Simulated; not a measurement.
Single-point calculation of MoTe$_{2}$

MoTe$_{2}$ (slab, 3 atoms in the cell), computed with DFT PBE+D3(BJ), scalar-relativistic, plane waves, PAW, PAW set soft_1, no spin polarisation.

Figures and captions count atoms from 1; the log counts them from 0 in places.

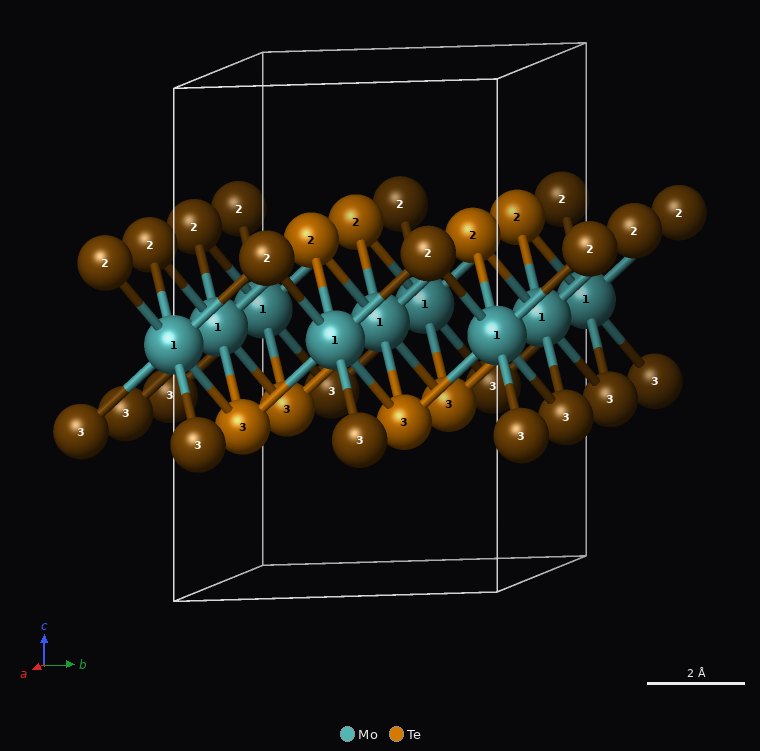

The input geometry (ball-and-stick view of the 2 × 2 repeat of the cell, with the vacuum cut short, seen slightly off an axis; neighbours outside the cell are drawn fainter; atoms are numbered from 1 in the order of the input). An atom can appear more than once, as a periodic image. Near neighbours in the periodic cell (some may lie outside the picture): Mo has 6 Te at 2.75 Å; Te has 3 Mo at 2.75 Å.

### Input file
```yaml
crystal:
  lattice:
    - [3.4771339103, 0.0, 0.0]
    - [-1.7385669552, 3.0112862987, 0.0]
    - [0.0, 0.0, 24.903512448]
  atoms:
    - { symbol: Mo, position: [0.0, 0.0, 0.256094531] }
    - { symbol: Te, position: [0.3333333333, 0.6666666667, 0.33149166] }
    - { symbol: Te, position: [0.6666666667, 0.3333333333, 0.180697402] }
basis:
  ecutwfc: 420
kpoints:
  mp_grid: { grid: [12, 12, 1] }
hamiltonian:
  xc: pbe
  pseudopotentials: { kind: paw, paw: { folder: soft_1 } }
  dispersion: d3bj
scf:
  occupations: { method: gaussian, width: 0.1 }
output:
  forces: true
  eigenvalues: true
efield:
  axis: 3
  dipole_correction: true
  ramp_width: 0.04
```

Launched with:
```bash
dft run input.yaml --threads 1 --pin off --max-ram 3072MiB --backend cpu --events-out ev --progress --plain --runs-dir out
```

### Log
```
Engine: dft, x86_64-unknown-linux-gnu
Pseudopotentials: kind: paw
Pseudopotential: Mo, paw, valence charge 14, recommended cutoff 420 eV (normal), [file]
Pseudopotential: Te, paw, valence charge 16, recommended cutoff 420 eV (normal), [file]
Functional definition: PBE
  parameter kappa = 0.804
  parameter beta = 0.06672455060314922
  exchange = pbe_x(kappa = kappa, mu = beta*pi^2/3)
  correlation = pbe_c(beta = beta)
Crystal: 3 atoms, lattice volume = 260.756 Å³
Basis set: ecut = 420 eV, 5105 PW (Γ), exchange–correlation on 48×48×360 points (8 copies of the dense FFT grid, shifted against one another)
Bands: 28, of which v1, the nominal top of the filled ones, is band 23 counted from 1 (22 counted from 0)
Symmetry: 6 space group operations
k-points: 19 of 144 (time reversal used)
Non-local potential: Mo, projectors of the file, l = 0: 3, l = 1: 2, l = 2: 2, l = 3: 1
Non-local potential: Te, projectors of the file, l = 0: 2, l = 1: 2, l = 2: 2, l = 3: 1
PAW form: soft (Blöchl's): semilocal exchange-correlation on the pseudo side does not see the compensation charge
PAW one-centre angular grid: Mo, 590 points (default); XC on 64 Gauss nodes
PAW one-centre angular grid: Te, 590 points (default); XC on 64 Gauss nodes
Initial density: superposition of atomic densities (neutral atoms: chi_scale 0, normalization atom)
Initial wavefunctions: pseudopotential atomic-orbital guess
Functional: x = pbe(κ = 0.804, μ = 0.2195149727645171), c = pbe(β = 0.06672455060314922)
SCF iter   1: F=—  HF=-18918.295396 eV  |F-HF|=—  |Δ(HF+E_count)|=         —  Δρ=2.59e-2  dr2=2.43e0  ethr=3.10e-3  p=0.000 e·Å  D=1.55e-7 V/Å  ΔV_dip=-0.00 eV  dr2_dipole=3.09e-7  V_vac-E_F(+/−)=4.86/4.86 eV  ⟨swp⟩=10.1  Hψ=2909  notcnv=0
efield: sawtooth ramp at fractional position 0.7361 (placed from the atoms, in the widest stretch of the axis that holds none; the zero of the levels goes with the place), width 0.0400; the density the first Hamiltonian is built on has a dipole p = 0.000 e·Å; the dipole correction subtracts the counter field D = 1.55e-7 V/Å, which shifts the + side's vacuum level by -0.00 eV against the − side's; the planar-averaged density in the ramp window peaks in size at 1.3e-6 e/Å³
preconditioner: auto → LDOS  [insulator: Δε(μ)=0.100 eV  Ē_g=7.547 eV  σ=0.100 eV  W_gap=0.50  n_scr=16 (ndim 8)  ℏωp=9.8 eV  f_vac=0.682  D(μ)=1.07/eV (n_scr^D=6)  ε∞_Penn≈2.7  β→1.0]
SCF iter   2: F=—  HF=-18918.066904 eV  |F-HF|=—  |Δ(HF+E_count)|=   2.28e-1  Δρ=2.20e-2  dr2=1.77e0  ethr=3.10e-3  p=0.001 e·Å  D=6.77e-4 V/Å  ΔV_dip=-0.02 eV  dr2_dipole=1.48e-6  V_vac-E_F(+/−)=3.87/3.88 eV  ⟨swp⟩=3.1  Hψ=1328  notcnv=0  defer=10
SCF iter   3: F=—  HF=-18917.656387 eV  |F-HF|=—  |Δ(HF+E_count)|=   4.11e-1  Δρ=3.86e-3  dr2=5.91e-2  ethr=3.10e-3  p=-0.000 e·Å  D=-2.63e-4 V/Å  ΔV_dip=0.01 eV  dr2_dipole=4.84e-7  V_vac-E_F(+/−)=4.24/4.24 eV  ⟨swp⟩=3.4  Hψ=1100  notcnv=0  defer=10
SCF iter   4: F=—  HF=-18917.645366 eV  |F-HF|=—  |Δ(HF+E_count)|=   1.10e-2  Δρ=6.65e-4  dr2=1.69e-3  ethr=1.29e-4  p=0.000 e·Å  D=1.57e-5 V/Å  ΔV_dip=-0.00 eV  dr2_dipole=5.82e-7  V_vac-E_F(+/−)=4.22/4.22 eV  ⟨swp⟩=2.3  Hψ=898  notcnv=0  defer=7
SCF iter   5: F=—  HF=-18917.645060 eV  |F-HF|=—  |Δ(HF+E_count)|=   3.06e-4  Δρ=2.18e-4  dr2=3.15e-4  ethr=3.68e-6  p=-0.000 e·Å  D=-5.04e-5 V/Å  ΔV_dip=0.00 eV  dr2_dipole=2.05e-7  V_vac-E_F(+/−)=4.19/4.19 eV  ⟨swp⟩=3.4  Hψ=1233  notcnv=0  defer=7
SCF iter   6: F=—  HF=-18917.645050 eV  |F-HF|=—  |Δ(HF+E_count)|=   9.83e-6  Δρ=5.74e-5  dr2=5.43e-6  ethr=6.86e-7  p=0.000 e·Å  D=2.53e-6 V/Å  ΔV_dip=-0.00 eV  dr2_dipole=5.86e-9  V_vac-E_F(+/−)=4.19/4.19 eV  ⟨swp⟩=2.5  Hψ=755  notcnv=0  defer=7
SCF iter   7: F=—  HF=-18917.645076 eV  |F-HF|=—  |Δ(HF+E_count)|=   2.64e-5  Δρ=1.18e-5  dr2=2.40e-7  ethr=1.18e-8  p=-0.000 e·Å  D=-4.15e-7 V/Å  ΔV_dip=0.00 eV  dr2_dipole=1.88e-9  V_vac-E_F(+/−)=4.19/4.19 eV  ⟨swp⟩=3.2  Hψ=1132  notcnv=0  defer=8
SCF iter   8: F=-18917.645076 eV  HF=-18917.645076 eV  |F-HF|=3.91e-8  |Δ(HF+E_count)|=   1.98e-7  Δρ=2.59e-6  dr2=1.90e-8  ethr=2.17e-10  p=0.000 e·Å  D=9.96e-8 V/Å  ΔV_dip=-0.00 eV  dr2_dipole=3.87e-10  V_vac-E_F(+/−)=4.19/4.19 eV  ⟨swp⟩=12.3  Hψ=2782  notcnv=0
SCF 1 converged in 8 iterations: F = -18917.645076 eV  dr2 = 1.90e-8
  greatest PAW one-centre occupation: 0.999 electrons in one spin orbital (limit 2), on the Mo atom at site 0 (counted from 0), in its partial waves of l = 0
```

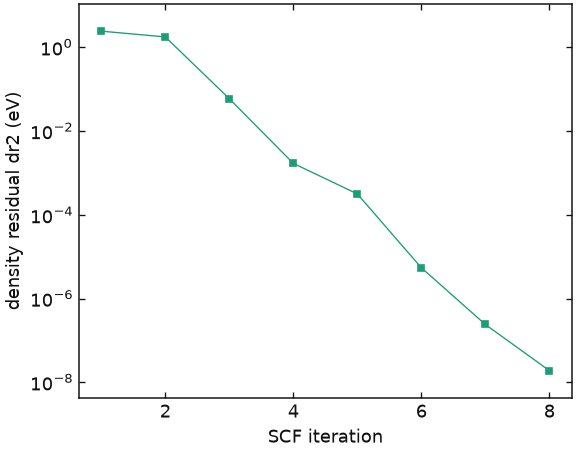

Convergence of the self-consistent field: density residual dr2 against the SCF iteration. The residual falls at every step.

```
SCF converged after 8 iterations
Free energy (F): -18917.645076 eV
Harris-Foulkes:  -18917.645076 eV  (|F-HF|=3.91e-8)
Internal energy: -18917.639330 eV  (E = F + TS)
E sigma→0 (E₀):  -18917.642203 eV
Entropy (-TS):   -0.005747 eV (-1.916 meV/atom)
Fermi energy:    0.743744 eV
Dipole field:    D = 0.000023 V/Å  (p = 0.000034 e·Å, saw-weighted, corrected)
Work function:   Φ+ = 4.1903 eV   Φ− = 4.1909 eV
Levels:          The Fermi level and band energies are counted from a zero that moves with the ramp; work functions are not
--- Per-component energies (eV) ---
  E_band       = -1133.557280
  E_kinetic    = 766.326861
  E_local      = -48946.293427  (includes V_loc(G=0)·N_el)
  E_nonlocal   = 282.198968
  E_hartree    = 24070.082444
  E_xc         = -420.347065
  E_vxc        = -422.550981  (∫ρ·V_xc dr)
  E_paw        = -12555.618764  (= ΣΔE_a)
  E_vpaw       = -953.413123  (= ΣTr[D̂ρ^β])
  E_aug_tail   = 0.000231  (compensation charges beyond the density's cutoff)
  E_efield     = 0.000000  (sawtooth field / dipole correction)
  E_vefield    = 0.000000  (∫n·V_field dr)
  E_ewald      = 17887.217706
  E_disp       = -1.206285  (pairwise vdW)
  E_smearing   = -0.005747  (= −TS)
  E_closure    = -0.000000  (closes the sum)
  Σ components = -18917.645076   (vs F -18917.645076, Δ=0.00e0)
--- Forces (eV/Å), atoms counted from 1 ---
  atom   1  Mo    -0.00000000    -0.00000000    -0.00001681
  atom   2  Te    -0.00000000    -0.00000000    -0.17181303
  atom   3  Te     0.00000000     0.00000000     0.17184125
  max |Σ_I F_I| component: 1.14e-5 eV/Å
--- Band table (eV; the first three rows and the last of 19) ---
  k-point 0: bands = ["-60.5886", "-36.4920", "-36.4920", "-36.4851", "-36.4851", "-36.4131", "-36.4131", "-36.4071", "-36.4071", "-36.3871", "-36.3860", "-34.7090", "-34.6029", "-34.6029", "-12.5770", "-11.8278", "-4.8999", "-2.0970", "-1.6027", "-1.6027", "-0.6396", "0.0267", "0.0267", "2.2847", "2.2847", "4.1928", "4.3516", "4.3516"]
  k-point 1: bands = ["-60.5879", "-36.4916", "-36.4903", "-36.4858", "-36.4835", "-36.4138", "-36.4137", "-36.4087", "-36.4071", "-36.3864", "-36.3852", "-34.7047", "-34.6128", "-34.6049", "-12.4729", "-11.7562", "-4.7758", "-2.4189", "-1.5604", "-1.4066", "-0.6556", "-0.1511", "-0.0942", "1.8517", "2.3053", "3.6855", "4.1853", "4.3369"]
  k-point 2: bands = ["-60.5860", "-36.4905", "-36.4882", "-36.4854", "-36.4791", "-36.4168", "-36.4155", "-36.4117", "-36.4073", "-36.3845", "-36.3829", "-34.6932", "-34.6397", "-34.6103", "-12.1688", "-11.5482", "-4.4210", "-2.9242", "-1.4989", "-1.4936", "-1.0012", "-0.4412", "-0.2984", "1.3101", "2.2388", "2.7483", "3.9078", "4.6708"]
  k-point 18: bands = ["-60.5766", "-36.4908", "-36.4721", "-36.4720", "-36.4717", "-36.4270", "-36.4238", "-36.4237", "-36.4116", "-36.3742", "-36.3741", "-34.7019", "-34.7019", "-34.6377", "-10.0351", "-10.0350", "-4.3420", "-4.1343", "-4.1343", "-3.0262", "-2.3416", "-2.3416", "0.8785", "0.8785", "1.4256", "3.1484", "3.1484", "5.0791"]
```

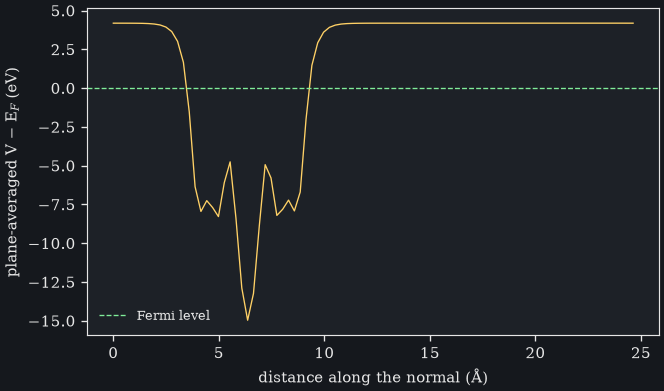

Plane average of the electrostatic potential energy of an electron across the cell, from the Fermi level. The vacuum level lies 4.19 eV above the Fermi level.

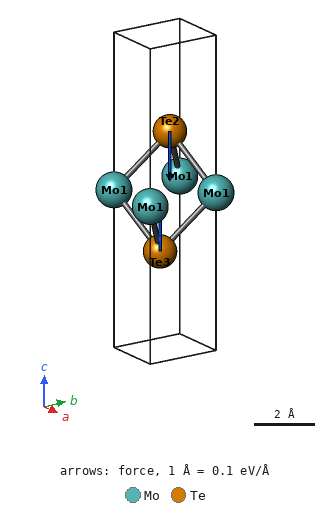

Forces on the atoms as blue arrows (ball-and-stick view of the cell of the calculation, with the vacuum cut short, seen slightly off an axis; atoms are numbered from 1 in the order of the input). The largest act on Te2, Te3 (0.17 eV/Å). The geometry is not a stationary point of this energy.

### Results in brief

```tsv
quantity	value
outcome	converged
electrons treated	46
free energy	−18917.6451 eV
work function, top face	4.19 eV
work function, bottom face	4.19 eV
Fermi energy	0.744 eV
gap on the k-point mesh	none (metallic)
work function (upper face)	4.19 eV
largest force (length of the vector)	0.172 eV/Å
hardware	1 thread of Intel Xeon (Granite Rapids), 32 GiB of memory available, shared host
wall time	5.5 s
peak memory	0.5 GiB
```
